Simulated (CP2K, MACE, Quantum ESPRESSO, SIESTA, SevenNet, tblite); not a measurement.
# Binding in WSe2 on Mo(110) (68 atoms), from plane waves to learned potentials

Aim: the interaction energy between the parts of WSe2 on Mo(110) (68 atoms) at a plane-wave level, and what other programs and methods make of it.

The results are calculated values.

## Step 1: The structure

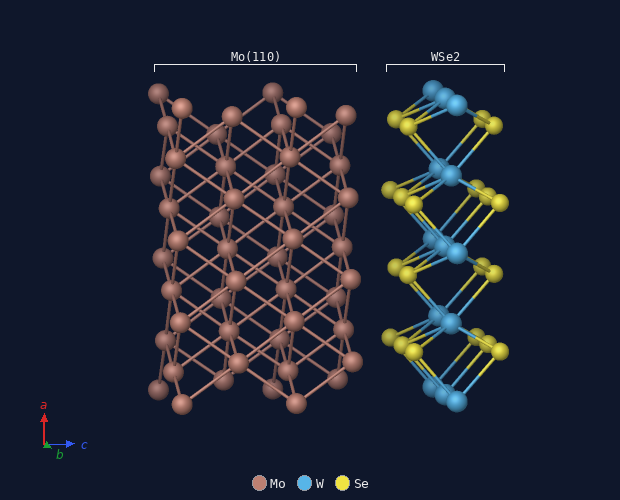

The cell (molybdenum pink, tungsten blue, selenium yellow). Some periodic images of atoms are drawn too.

The cell holds 68 atoms (44 Mo, 8 W and 16 Se), with edges of 11.50, 6.64 and 27.41 Å. Recipe: 1 layer(s) of WSe2 at its own lattice constant on a slab of Mo(110) strained in the plane by up to 4.0 % to a common cell of 76 Å^2; gaps of 2.35 Å as starting values, 15 Å of vacuum, lowest layers held; not relaxed, displaced by a Gaussian of 0.01 Å. Lattice constants are starting values near those of PBE. Regions: Mo(110), 44 atoms; WSe2, 24 atoms.

## Step 2: The reference input

Quantum ESPRESSO 7.5: Kohn-Sham DFT, PBE+D3(BJ), SSSP efficiency 1.3.0 pseudopotentials, plane waves. Its input, pw.in, for the unchanged cell:

```
&control
  calculation = 'scf'
  pseudo_dir = './pseudo'
  outdir = './tmp'
  disk_io = 'none'
  tprnfor = .true.
/
&system
  ibrav = 0
  nat = 68
  ntyp = 3
  ecutwfc = 45
  ecutrho = 360
  nosym = .true.
  occupations = 'smearing'
  smearing = 'fd'
  degauss = 0.003675
  vdw_corr = 'dft-d3'
  dftd3_version = 4
  dftd3_threebody = .false.
/
&electrons
  conv_thr = 3.4e-07
  electron_maxstep = 100
  mixing_beta = 0.2
  mixing_mode = 'local-TF'
  diagonalization = 'david'
/
ATOMIC_SPECIES
Mo 95.950 Mo.upf
W 183.840 W.upf
Se 78.971 Se.upf
CELL_PARAMETERS angstrom
11.50082 0.00000 0.00000
0.00000 6.64000 0.00000
0.00000 0.00000 27.41337
ATOMIC_POSITIONS crystal
Mo 0.09232 0.63544 0.27340
Mo 0.22634 0.59221 0.35426
Mo 0.09243 0.63522 0.43673
Mo 0.22706 0.59311 0.51737
[... 62 atom lines left out ...]
Se 0.91737 0.75157 0.72626
Se 0.91738 0.74915 0.60456
K_POINTS gamma
```

```console
$ OMP_NUM_THREADS=1 mpirun -np 4 pw.x -in pw.in > output.txt
```

It took 11 min on 4 MPI ranks of Arm Neoverse V2, shared host; peak memory 6.6 GiB.

It converged with an r.m.s. force component of 0.42 eV/Å.

## Step 3: Levels of theory

Every level solves the same cells as single points, and levels with atom-centred bases add cells with ghost atoms. CPU time is summed over a level's finished runs, on a host shared with the other runs, so it is rough; the force column is the median over cells of the r.m.s. difference of force components from the reference.

| level | basis or training data | k-points | runs finished | CPU time | peak memory (GiB) | force difference (meV/Å) |
| --- | --- | --- | --- | --- | --- | --- |
| QE, PBE+D3(BJ) | plane waves, SSSP efficiency, 45/360 Ry | Γ | 3 of 3 | 70 min | 6.6 | reference |
| CP2K double zeta, PBE+D3(BJ) | DZVP-UZH, GTH-PBE potentials, 600 Ry | Γ | 5 of 5 | - | - | 40 |
| CP2K double zeta, LDA | DZVP-MOLOPT-SR, GTH-PADE potentials, 600 Ry | Γ | 5 of 5 | - | - | 231 |
| tblite GFN1-xTB | tight binding with its own dispersion term | Γ | 3 of 3 | - | - | 704 |
| MACE MPA-0 medium | trained on PBE(+U) plane-wave data | - | 3 of 3 | - | - | 245 |
| SevenNet 0 | trained on PBE(+U) plane-wave data | - | 3 of 3 | - | - | 223 |

The reference's own r.m.s. force component runs from 286 to 437 meV/Å over these cells.

## Step 4: Interaction energy

Whole cell less its two parts, each frozen at its place in the whole and solved in the same cell at the same level, so that each level's energy zero cancels. The face is 76.37 Å²; the nearest atoms of the two parts stand 2.41 Å apart. Counterpoise: each part solved again with the other's basis functions left in place, without its atoms.

```
                       level  interaction (eV)  per area (meV/Å²)  with counterpoise (meV/Å²)  pairwise dispersion term (meV/Å²)  the rest (meV/Å²)  net force on the upper part, outwards (eV/Å)
              QE, PBE+D3(BJ)            -9.038             -118.4                           -                              -78.1              -40.3                                          3.36
CP2K double zeta, PBE+D3(BJ)            -8.564             -112.1                      -104.3                              -77.6              -34.6                                          4.79
       CP2K double zeta, LDA            -8.826             -115.6                       -80.9                                  -                  -                                          0.80
             tblite GFN1-xTB             7.740              101.4                           -                                  -                  -                                         19.04
           MACE MPA-0 medium            -1.168              -15.3                           -                                  -                  -                                          4.02
                  SevenNet 0             0.417                5.5                           -                                  -                  -                                          6.56
```

The rest is the uncorrected interaction less the dispersion term. Worked for the reference: -108933.4292 eV for the whole, less -82091.9359 and -26832.4551 eV for the parts, leaves -9.0382 eV; over 76.37 Å² that is -118.4 meV/Å², or -1.90 J/m².

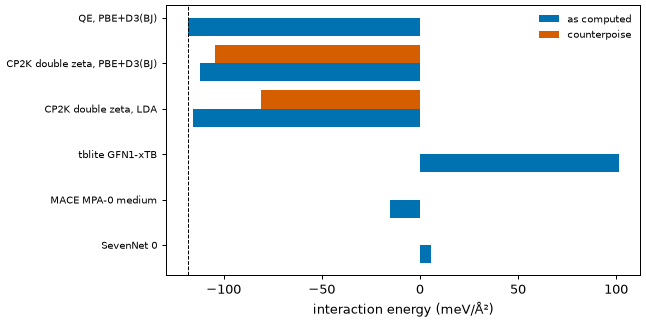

Interaction energy per area by level; the dashed line is the plane-wave reference.

## Step 5: Findings

With plane waves (PBE+D3(BJ)) the parts bind by 118.4 meV/Å² at this geometry: the dispersion term gives -78.1 and the rest -40.3 meV/Å². The reference's net force on the upper part is 3.4 eV/Å away from the lower one, so its minimum lies at another spacing. CP2K double zeta, PBE+D3(BJ) gives -112.1 meV/Å²; counterpoise takes 7.8 off the binding and leaves -104.3, farther from the reference.

CP2K double zeta, PBE+D3(BJ) shares the reference's dispersion term within 1 meV/Å², so agreement with it tests only the rest. Other functionals: CP2K double zeta, LDA -115.6 (-80.9 with counterpoise) meV/Å². The counterpoise correction of CP2K double zeta, LDA is several times that at PBE+D3(BJ); the basis was made for PBE potentials, and so wide a pair of values leaves this functional's binding open. The learned potentials give -15.3 (MACE MPA-0 medium) and 5.5 (SevenNet 0) meV/Å². They carry no dispersion term, so the fair yardstick is the reference without it, -40.3 meV/Å². MACE MPA-0 medium and SevenNet 0 lie over 10 meV/Å² from it. tblite GFN1-xTB gives 101.4 meV/Å², the wrong sign.

**Limits.** The parts are frozen, so their deformation isn't counted. Without counterpoise, atom-centred bases tend to overbind, since each part borrows the other's functions; counterpoise can overcorrect a small basis. The parts also feel their periodic images across the vacuum, and no dipole correction is made. No level relaxed the geometry, so these aren't equilibrium binding energies. The reference samples only Γ, in a cell whose shortest periodic width is 7 Å. Spin–orbit coupling is left out, which matters for the levels of the heavy elements. The reference isn't exact: its cutoffs and mesh weren't converged further here. The learned potentials mimic data converged in k, so the sampling error of the reference's coarse mesh counts against them here, while programs on the same mesh share it. CP2K warns in some runs that its smearing reaches the highest orbitals computed, so too few empty orbitals were added. The reference has no spin polarisation, so local moments can't form. Where levels are smeared, the DFT runs use Fermi–Dirac occupations at 580 K (0.05 eV), and energies are free energies.

[Logs are printed without paths, hosts, clocks, repeated set-up lines and the standing remarks that a program may print on its own settings, such as how far it seeks lower states.]

[Hosts, paths, dates, database ids (printed as entryN), source tags and the programs' standing remarks are cut or masked in the printed files.]
